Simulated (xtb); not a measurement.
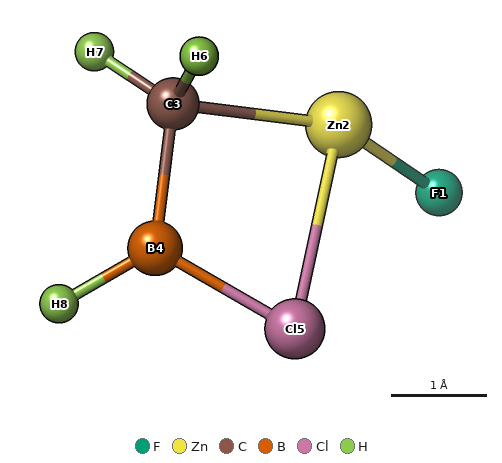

Fig. 1: The starting structure (ball-and-stick view, seen at a tilt; atoms are numbered from 1 in the order of the input). Sticks mark near contacts. Bond lengths as drawn: B–C 1.55 Å, B–Cl 1.71 Å, B–H 1.17 Å, Cl–Zn 2.62 Å, C–H 1.08 to 1.09 Å, C–Zn 2.02 Å and F–Zn 1.73 Å.

Run report: CH3BClFZn, molecular dynamics (part 1 of 2)

- system: CH3BClFZn
- method: GFN0-xTB (xtb 6.7.1)

The geometry was optimised with GFN2-xTB.

Input file (mol.coord):
```
$coord
     -0.946053589771     -4.347692894927      3.577308245700  f
      0.364471477657     -1.547723490591      2.501373779383  zn
      1.507377837830      0.912643231888     -0.172097358170  c
     -0.938060048264      0.644793450984     -1.751435966826  b
     -3.585131711856      0.137553164612      0.037889008799  cl
      1.575067827614      2.723529982594      0.799864376770  h
      3.292942258467      0.672156685268     -1.145759846622  h
     -1.096381302985      0.696855405717     -3.952399984177  h
$end
```

File detailed.inp:
```
$md
   temp=400
   time=0.1
   step=2
   dump=4
   hmass=2
   shake=1
   nvt=false
$end
```

Hardware: 1 thread of Intel Xeon @ 2.50GHz (Skylake/Cascade Lake), 128 GiB of memory available, shared host.

Run as:
```bash
xtb mol.coord --md --gfn0 -I detailed.inp -c 0 > mol.out 2> xtb.err
```

The program's output:
```
* xtb version 6.7.1
   ID    Z sym.   atoms
    1    9 f      1
    2   30 zn     2
    3    6 c      3
    4    5 b      4
    5   17 cl     5
    6    1 h      6-8

           -------------------------------------------------
          |                Calculation Setup                |
           -------------------------------------------------

          program call               : xtb mol.coord --md --gfn0 -I detailed.inp -c 0
          coordinate file            : mol.coord
          omp threads                :                     1

molecular fragmentation (1/2 indicates fragments):
11111112
# atoms in fragment 1/2:     7     1
 fragment masses (1/2) :      144.67        1.01
CMA distance (Bohr)    :   5.712
constraining FC (au)   :  0.0500
########################################################################
[WARNING] Please study the warnings concerning your input carefully
-1- prog_main_parseArguments: The use of '--gfn0' is discouraged, please use '--gfn 0' next time
########################################################################

           -------------------------------------------------
          |                 G F N 0 - x T B                 |
           -------------------------------------------------

      * Hamiltonian:
        H0-scaling (s, p, d)           2.000000    2.486800    2.270000
        zeta-weighting                 1.000000
      * Dispersion:
        s8                             2.850000
        a1                             0.800000
        a2                             4.600000
        s9                             0.000000
      * Repulsion:
        kExp                           1.500000
        rExp                           1.000000
      * Coulomb:
        alpha                          0.000000
        third order                    atomic
        anisotropic                    false
      * Polar bond correction:
        rad-shift                      0.053700
        strength                      -0.012900
        en-exp                         3.484700
        en-scale                       0.509700

          ...................................................
          :                      SETUP                      :
          :.................................................:
          :  # basis functions                  32          :
          :  # atomic orbitals                  31          :
          :  # shells                           17          :
          :  # electrons                        26          :
          :  electronic temp.          300.0000000     K    :
          :  accuracy                    1.0000000          :
          :  -> integral cutoff          0.2500000E+02      :
          :  -> integral neglect         0.1000000E-07      :
          ...................................................
  Checking positiv definite overlap ...  done.

         #    Occupation            Energy/Eh            Energy/eV
      -------------------------------------------------------------
         1        2.0000           -0.9752821             -26.5388
       ...           ...                  ...                  ...
         7        2.0000           -0.4740226             -12.8988
         8        2.0000           -0.4644039             -12.6371
         9        2.0000           -0.4486872             -12.2094
        10        2.0000           -0.4441350             -12.0855
        11        2.0000           -0.4434998             -12.0682
        12        2.0000           -0.4383136             -11.9271
        13        2.0000           -0.4204321             -11.4405 (HOMO)
        14                         -0.2418668              -6.5815 (LUMO)
        15                         -0.2197625              -5.9800
        16                         -0.1402496              -3.8164
        17                         -0.1266774              -3.4471
        18                         -0.1102659              -3.0005
       ...                                ...                  ...
        31                          0.8315564              22.6278
      -------------------------------------------------------------
                  HL-Gap            0.1785653 Eh            4.8590 eV
             Fermi-level            0.0000000 Eh            0.0000 eV

 EHT (total)                   0 d,  0 h,  0 min,  0.002 sec
 EHT setup                      ...        0 min,  0.000 sec (  2.579%)
 Coordination number            ...        0 min,  0.000 sec (  1.117%)
 EEQ model density              ...        0 min,  0.000 sec (  1.416%)
 D4 Dispersion                  ...        0 min,  0.000 sec (  4.784%)
 Integral evaluation            ...        0 min,  0.001 sec ( 29.491%)
 Cholesky factorization         ...        0 min,  0.000 sec (  1.937%)
 Zeroth order Hamiltonian       ...        0 min,  0.000 sec ( 12.702%)
 Gradient calculation           ...        0 min,  0.001 sec ( 39.939%)

         :::::::::::::::::::::::::::::::::::::::::::::::::::::
         ::                     SUMMARY                     ::
         :::::::::::::::::::::::::::::::::::::::::::::::::::::
         :: total energy             -14.181984489518 Eh    ::
         :: gradient norm              0.031639766474 Eh/a0 ::
         :: HOMO-LUMO gap              4.859008072463 eV    ::
         ::.................................................::
         :: H0 energy                -14.222132300890 Eh    ::
         :: repulsion energy           0.092306358746 Eh    ::
         :: electrostat energy        -0.038171893328 Eh    ::
         :: -> Gsolv                   0.000000000000 Eh    ::
         ::    -> Gsasa                0.000000000000 Eh    ::
         ::    -> Gshift               0.000000000000 Eh    ::
         :: dispersion energy         -0.001997953982 Eh    ::
         :: short-range corr.         -0.011988700064 Eh    ::
         :: add. restraining           0.000000000000 Eh    ::
         :: total charge              -0.000000000000 e     ::
         :::::::::::::::::::::::::::::::::::::::::::::::::::::

           -------------------------------------------------
          |                Property Printout                |
           -------------------------------------------------

    * Orbital Energies and Occupations

         #    Occupation            Energy/Eh            Energy/eV
      -------------------------------------------------------------
         1        2.0000           -0.9752821             -26.5388
         2        2.0000           -0.8262658             -22.4838
         3        2.0000           -0.6086565             -16.5624
         4        2.0000           -0.5360726             -14.5873
         5        2.0000           -0.5316909             -14.4680
         6        2.0000           -0.4996040             -13.5949
         7        2.0000           -0.4740226             -12.8988
         8        2.0000           -0.4644039             -12.6371
         9        2.0000           -0.4486872             -12.2094
        10        2.0000           -0.4441350             -12.0855
        11        2.0000           -0.4434998             -12.0682
        12        2.0000           -0.4383136             -11.9271
        13        2.0000           -0.4204321             -11.4405 (HOMO)
        14                         -0.2418668              -6.5815 (LUMO)
        15                         -0.2197625              -5.9800
        16                         -0.1402496              -3.8164
        17                         -0.1266774              -3.4471
        18                         -0.1102659              -3.0005
        19                         -0.0901318              -2.4526
        20                         -0.0647013              -1.7606
        21                         -0.0621807              -1.6920
        22                         -0.0616475              -1.6775
        23                         -0.0342330              -0.9315
        24                          0.0160900               0.4378
       ...                                ...                  ...
        31                          0.8315564              22.6278
      -------------------------------------------------------------
                  HL-Gap            0.1785653 Eh            4.8590 eV
             Fermi-level            0.0000000 Eh            0.0000 eV

     #   Z          covCN         q      C6AA      α(0)
     1   9 f        0.674    -0.131    10.616     3.755
     2  30 zn       2.312    -0.137   121.616    21.646
     3   6 c        3.609     0.022    23.073     7.008
     4   5 b        2.914    -0.061    38.343    10.082
     5  17 cl       1.410    -0.018    97.831    15.120
     6   1 h        0.925     0.105     1.740     2.063
     7   1 h        0.925     0.092     1.862     2.134
     8   1 h        0.940     0.129     1.542     1.941

 Mol. C6AA /au·bohr⁶  :       1499.968644
 Mol. C8AA /au·bohr⁸  :      63027.089759
 Mol. α(0) /au        :         63.749744

Wiberg/Mayer (AO) data.
largest (>0.10) Wiberg bond orders for each atom

 ---------------------------------------------------------------------------
     #   Z sym  total        # sym  WBO       # sym  WBO       # sym  WBO
 ---------------------------------------------------------------------------
     1   9 f    0.673 --     2 zn   0.636
     2  30 zn   1.723 --     3 c    0.719     1 f    0.636     5 cl   0.236
     3   6 c    3.665 --     4 b    0.991     7 h    0.959     6 h    0.932
                             2 zn   0.719
     4   5 b    2.828 --     3 c    0.991     5 cl   0.895     8 h    0.871
     5  17 cl   1.198 --     4 b    0.895     2 zn   0.236
     6   1 h    0.990 --     3 c    0.932
     7   1 h    0.990 --     3 c    0.959
     8   1 h    0.895 --     4 b    0.871
 ---------------------------------------------------------------------------

Topologies differ in total number of bonds
Writing topology from bond orders to xtbtopo.mol

 dipole moment from electron density (au)
     X       Y       Z
   0.5361   1.3542   0.0547  total (Debye):    3.705

           -------------------------------------------------
          | TOTAL ENERGY              -14.181984489518 Eh   |
          | GRADIENT NORM               0.031639766474 Eh/α |
          | HOMO-LUMO GAP               4.859008072463 eV   |
           -------------------------------------------------
           -------------------------------------------------
          |               Molecular Dynamics                |
           -------------------------------------------------
 trajectories on xtb.trj or xtb.trj.<n>

 MD time /ps        :    0.10
 dt /fs             :    2.00
 SCC accuracy       :    2.00
 temperature /K     :  400.00
 max steps          :    50
 block length (av.) :  2500
 dumpstep(trj) /fs  :    4.00     2
 dumpstep(coords)/fs: 1000.00   500
 H atoms mass (amu) :     2
 # deg. of freedom  :    21
 SHAKE on. # bonds  :           3  all: F
         time (ps)    <Epot>      Ekin   <T>   T     Etot       error
      0    0.00      0.00000   0.0565    0.    0.   -14.12546   -0.0000
 average properties
 Epot               :  -13.882767192219195
 Epot (accurate SCC):  -14.159486980990625
 Ekin               :   2.3155153166422318E-002
 Etot               :  -13.859612039052772
 T                  :   696.36437688618992
 normal exit of md()

------------------------------------------------------------------------
------------------------------------------------------------------------
 total:
 *  cpu-time:     0 d,  0 h,  0 min,  0.111 sec
 * ratio c/w:     1.000 speedup
 SCF:
 *  cpu-time:     0 d,  0 h,  0 min,  0.002 sec
 * ratio c/w:     0.999 speedup
 MD:
 *  cpu-time:     0 d,  0 h,  0 min,  0.098 sec
 * ratio c/w:     1.000 speedup
```

Standard error:
```
normal termination of xtb
```
